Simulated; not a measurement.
## Nudged elastic band of Si2NH9 (part 2 of 2)

Si2NH9; RKS B3LYP-D4/6-31G*. It belongs to a series of runs on one base structure; here: band between the two ends.

Geometry of the input (Å):
```
Si -0.2494  0.5100  0.1282
N  -0.4323  0.8682  1.8169
H  -1.3673  0.8645  2.2090
H  0.2189  0.4471  2.4708
H  1.1409  0.8510  -0.2717
H  -1.2227  1.3542  -0.6142
H  -0.4893  -0.9065  -0.2947
Si 1.8217  -2.8366  1.2502
H  0.7079  -3.7451  0.8781
H  2.4554  -2.2811  0.0284
H  2.8339  -3.5897  2.0365
H  1.2936  -1.7247  2.0851
```

## What the program printed, continued
```
NEB iter  38: max|band force component| = 4.423e-2 eV/Å  barrier→ = 2.0173 eV  barrier← = 1.8290 eV  CI = image 3  Δτ_max = 0.0196 Å  (138 SCF iters)
the calculation of the forces begins
reference -17391.73903134 eV, -639.1346208575 hartree; 22, 22 occupied and 49, 49 virtual orbitals, 813 factors
813 factors; integrals over basis functions are off by at most 7.4e-4 eV
mean field -17389.91977705 eV, -639.0677644957 hartree, gradient 1.8e-5 eV, S^2 0.000000; 1 other end points of the search recorded, 0 dependent functions left out
the calculation of the forces begins
reference -17389.92004913 eV, -639.0677744945 hartree; 22, 22 occupied and 49, 49 virtual orbitals, 813 factors
NEB iter  39: max|band force component| = 2.756e-2 eV/Å  barrier→ = 2.0168 eV  barrier← = 1.8286 eV  CI = image 3  Δτ_max = 0.0000 Å  (312 SCF iters)
```

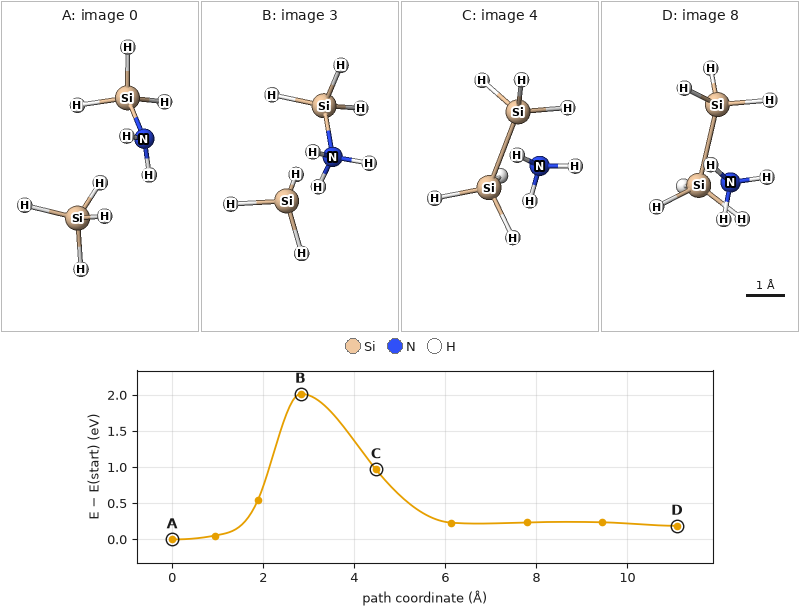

Images of the last band (counted from 0; ball-and-stick, seen at an oblique angle) above the energy along the path; the line is a cubic interpolation that uses the forces. The highest image is number 3, 2.017 eV above the start and 1.829 eV above the end (the climbing image); the end lies 0.188 eV above the start. The path is 11.09 Å long. The band converged in 39 iterations.

```
Total energy: -17390.30016013 eV, -639.0817433159 hartree
Atom 0 at     0.076177     0.099954     0.084661 Å, force     0.010970     0.006599    -0.001690 eV/Å
Atom 1 at    -0.157976     0.131862     1.985205 Å, force     0.007394     0.021157     0.012734 eV/Å
Atom 2 at    -1.136696     0.095717     2.294527 Å, force     0.004014    -0.007900     0.000799 eV/Å
Atom 3 at     0.302019     0.930073     2.438163 Å, force    -0.013721     0.011266    -0.003551 eV/Å
Atom 4 at     1.444325     0.448500    -0.331458 Å, force    -0.000037     0.003547     0.002569 eV/Å
Atom 5 at    -0.763215     1.324196    -0.139721 Å, force     0.001003    -0.003359    -0.001297 eV/Å
Atom 6 at    -0.615000    -1.007194    -0.597838 Å, force    -0.000567    -0.003505     0.000353 eV/Å
Atom 7 at     1.550556    -2.445331     1.073445 Å, force    -0.005739    -0.006226    -0.001155 eV/Å
Atom 8 at     0.708665    -3.682905     0.880209 Å, force     0.002030    -0.003362     0.004155 eV/Å
Atom 9 at     2.335536    -2.396862    -0.215817 Å, force    -0.003935    -0.001015    -0.002115 eV/Å
Atom 10 at     2.592177    -2.908678     2.062363 Å, force    -0.000328     0.004885    -0.003395 eV/Å
Atom 11 at     0.374633    -0.778133     2.188962 Å, force    -0.001086    -0.022087    -0.007405 eV/Å
Dipole moment:    -0.788118     1.202262     0.472202 e Å
this run last wrote the band of iteration 39 to [file]
```

## The last band as extended XYZ (Å, eV, eV/Å)
```
12
Properties=species:S:1:pos:R:3:forces:R:3 image=0 energy=-17392.31672
Si   -0.2494    0.5100    0.1282   -0.0066   0.0002  -0.0086
N    -0.4323    0.8682    1.8169   -0.0017  -0.0130   0.0257
H    -1.3673    0.8645    2.2090    0.0149   0.0014  -0.0023
H     0.2189    0.4471    2.4708   -0.0147   0.0123  -0.0154
H     1.1409    0.8510   -0.2717    0.0009  -0.0050   0.0016
H    -1.2227    1.3542   -0.6142    0.0008   0.0007  -0.0005
H    -0.4893   -0.9065   -0.2947    0.0069   0.0013  -0.0005
Si    1.8217   -2.8366    1.2502    0.0045  -0.0060   0.0096
H     0.7079   -3.7451    0.8781   -0.0025   0.0069  -0.0022
H     2.4554   -2.2811    0.0284   -0.0062   0.0034   0.0023
H     2.8339   -3.5897    2.0365   -0.0019   0.0037  -0.0010
H     1.2936   -1.7247    2.0851    0.0056  -0.0059  -0.0088
12
Properties=species:S:1:pos:R:3:forces:R:3 image=1 energy=-17392.26304
Si   -0.1942    0.4651    0.1408   -0.0229   0.0242  -0.0044
N    -0.4208    0.7067    1.8419   -0.0229   0.0776  -0.0069
H    -1.2396    0.3484    2.3163   -0.0195   0.0313  -0.0028
H     0.3855    0.6850    2.4510    0.0153  -0.0461   0.0031
H     1.2499    0.6759   -0.1425   -0.0171   0.0354   0.0150
H    -0.9953    1.4388   -0.6469   -0.0247   0.0023  -0.0433
H    -0.5711   -0.8943   -0.3566    0.0056   0.0106   0.0153
Si    1.6992   -2.7234    1.2206    0.0197  -0.0327   0.0045
H     0.7236   -3.8103    0.9507    0.0064  -0.0204   0.0038
H     2.2825   -2.2491   -0.0596    0.0064   0.0003   0.0098
H     2.7838   -3.2277    2.1020    0.0200  -0.0424  -0.0004
H     1.0079   -1.6038    1.9050    0.0338  -0.0402   0.0062
12
Properties=species:S:1:pos:R:3:forces:R:3 image=2 energy=-17391.77699
Si   -0.0594    0.2944    0.1605   -0.2514   0.3659   0.1361
N    -0.2358    0.2732    1.9059   -0.1467   0.2760  -0.1599
H    -1.1594    0.1292    2.2968   -0.0411   0.0797  -0.0010
H     0.2817    0.9552    2.4473   -0.0334   0.0573   0.0072
H     1.3711    0.4579   -0.2274   -0.1356   0.0055   0.1918
H    -0.8294    1.4340   -0.3667   -0.1149   0.2087  -0.4451
H    -0.5882   -0.9541   -0.4702    0.0520   0.0982   0.2432
Si    1.5693   -2.5194    1.1954    0.0264  -0.1500   0.2412
H     0.6772   -3.6822    0.9229   -0.0704  -0.0005   0.0982
H     2.2473   -2.2551   -0.1176   -0.1716   0.2563   0.1966
H     2.6456   -2.9666    2.1137    0.0937  -0.1116   0.1120
H     0.7914   -1.3553    1.8623    0.7929  -1.0855  -0.6204
12
Properties=species:S:1:pos:R:3:forces:R:3 image=3 energy=-17390.29989
Si    0.0762    0.1000    0.0847    0.0110   0.0066  -0.0017
N    -0.1580    0.1319    1.9852    0.0074   0.0212   0.0127
H    -1.1367    0.0957    2.2945    0.0040  -0.0079   0.0008
H     0.3020    0.9301    2.4382   -0.0137   0.0113  -0.0036
H     1.4443    0.4485   -0.3315    0.0000   0.0035   0.0026
H    -0.7632    1.3242   -0.1397    0.0010  -0.0034  -0.0013
H    -0.6150   -1.0072   -0.5978   -0.0006  -0.0035   0.0004
Si    1.5506   -2.4453    1.0734   -0.0057  -0.0062  -0.0012
H     0.7087   -3.6829    0.8802    0.0020  -0.0034   0.0042
H     2.3355   -2.3969   -0.2158   -0.0039  -0.0010  -0.0021
H     2.5922   -2.9087    2.0624   -0.0003   0.0049  -0.0034
H     0.3746   -0.7781    2.1890   -0.0011  -0.0221  -0.0074
12
Properties=species:S:1:pos:R:3:forces:R:3 image=4 energy=-17391.34655
Si    0.2162   -0.3210   -0.0424    0.0949  -0.2362  -0.0890
N     0.0201    0.1633    2.2871    0.0600   0.0121   0.1583
H    -0.9836    0.1359    2.4662    0.0818   0.0278   0.0706
H     0.3807    1.0477    2.6384    0.0366   0.0506   0.1058
H     1.4077    0.5220   -0.3507   -0.0103   0.0302  -0.0023
H    -0.9198    0.6573    0.0858   -0.0722  -0.3404   0.1116
H    -0.2371   -0.9832   -1.3115    0.2122   0.0124  -0.3726
Si    1.3392   -2.3326    0.7362   -0.1168   0.0667  -0.1766
H     0.5282   -3.5861    0.7944   -0.0966   0.0550  -0.0363
H     2.3308   -2.5083   -0.3632   -0.0005  -0.0665  -0.0629
H     2.1707   -2.3796    1.9940   -0.2292   0.2764  -0.0156
H     0.4582   -0.6044    2.7885    0.0401   0.1118   0.3092
12
Properties=species:S:1:pos:R:3:forces:R:3 image=5 energy=-17392.08481
Si    0.2797   -0.4003   -0.3810   -0.0123  -0.0211  -0.0158
N     0.1075    0.0507    2.5530    0.0071  -0.0065   0.0295
H    -0.8870    0.1663    2.7396    0.0046  -0.0055   0.0088
H     0.5353    0.9663    2.6792    0.0105  -0.0031   0.0012
H     1.1009    0.8261   -0.1944   -0.0062   0.0217   0.0098
H    -1.1177   -0.1574    0.0593   -0.0078  -0.0398  -0.0136
H     0.1979   -0.6304   -1.8589    0.0317   0.0211  -0.0312
Si    1.3189   -2.2770    0.5613   -0.0049   0.0129  -0.0154
H     0.3207   -3.2929    1.0051   -0.0162   0.0232   0.0144
H     2.1893   -2.9356   -0.4568   -0.0023  -0.0361  -0.0019
H     2.1871   -1.9569    1.7282   -0.0038   0.0238  -0.0110
H     0.4786   -0.5479    3.2883   -0.0004   0.0094   0.0253
12
Properties=species:S:1:pos:R:3:forces:R:3 image=6 energy=-17392.08105
Si    0.3523   -0.2957   -0.6207   -0.0039   0.0022   0.0051
N     0.1028   -0.3219    2.7696    0.0054   0.0020   0.0031
H    -0.9139   -0.2990    2.7124    0.0031   0.0000  -0.0002
H     0.4058    0.6424    2.8972   -0.0002   0.0013  -0.0014
H     1.3800    0.7345   -0.9507    0.0009   0.0053   0.0088
H    -0.7673    0.3965    0.0753   -0.0086  -0.0060  -0.0031
H    -0.1844   -0.8080   -1.9154    0.0081  -0.0018  -0.0078
Si    1.3164   -2.0335    0.6209   -0.0018   0.0004  -0.0075
H     0.3136   -2.8622    1.3407   -0.0023  -0.0006   0.0020
H     1.9738   -2.9471   -0.3704   -0.0014  -0.0044   0.0009
H     2.3961   -1.5795    1.5338   -0.0015  -0.0010   0.0000
H     0.3358   -0.8153    3.6299    0.0022   0.0027  -0.0001
12
Properties=species:S:1:pos:R:3:forces:R:3 image=7 energy=-17392.07907
Si    0.4266   -0.1994   -0.5982    0.0019  -0.0026  -0.0017
N    -0.0731   -0.4991    2.7680   -0.0028   0.0045   0.0012
H    -1.0785   -0.3527    2.6924   -0.0015  -0.0028  -0.0002
H     0.3376    0.4165    2.9431   -0.0004  -0.0027  -0.0013
H     1.3653    0.3161   -1.6374   -0.0008  -0.0037  -0.0073
H     0.0205    0.9605    0.2425    0.0079   0.0051   0.0025
H    -0.7915   -0.6840   -1.3108   -0.0066   0.0011   0.0056
Si    1.4124   -1.9543    0.6015    0.0020   0.0011   0.0041
H     0.4263   -2.8832    1.2094    0.0013  -0.0004  -0.0012
H     2.1787   -2.7666   -0.4001    0.0017   0.0026  -0.0010
H     2.4096   -1.4908    1.6019    0.0004   0.0007   0.0006
H     0.0774   -1.0517    3.6104   -0.0031  -0.0030  -0.0012
12
Properties=species:S:1:pos:R:3:forces:R:3 image=8 energy=-17392.12848
Si    0.4845   -0.1556   -0.4294   -0.0012  -0.0008   0.0051
N    -0.2291   -0.4707    2.5604   -0.0020   0.0018   0.0048
H    -1.2410   -0.4068    2.4643    0.0000   0.0014  -0.0021
H     0.0885    0.4307    2.9122   -0.0004   0.0008  -0.0022
H     0.8591   -0.0382   -1.8723    0.0002   0.0008  -0.0006
H     0.8751    1.1282    0.2169    0.0002  -0.0006   0.0005
H    -0.9988   -0.2801   -0.3844    0.0003  -0.0009  -0.0004
Si    1.5379   -1.9866    0.5788    0.0017  -0.0014  -0.0024
H     0.5529   -2.9814    1.0851    0.0008   0.0006   0.0010
H     2.4047   -2.7100   -0.4033    0.0000  -0.0003  -0.0008
H     2.4264   -1.5675    1.6974   -0.0007  -0.0004  -0.0004
H    -0.0490   -1.1507    3.2970    0.0012  -0.0011  -0.0027
```

## Results in brief

| quantity | value |
| --- | --- |
| outcome | converged |
| highest image above the start | 2.017 eV |
| highest image above the end | 1.829 eV |
| wall time | 15 min |
| peak memory | 0.14 GiB |

## Remarks

Whether the highest image is a saddle point, and of what order, was not checked.
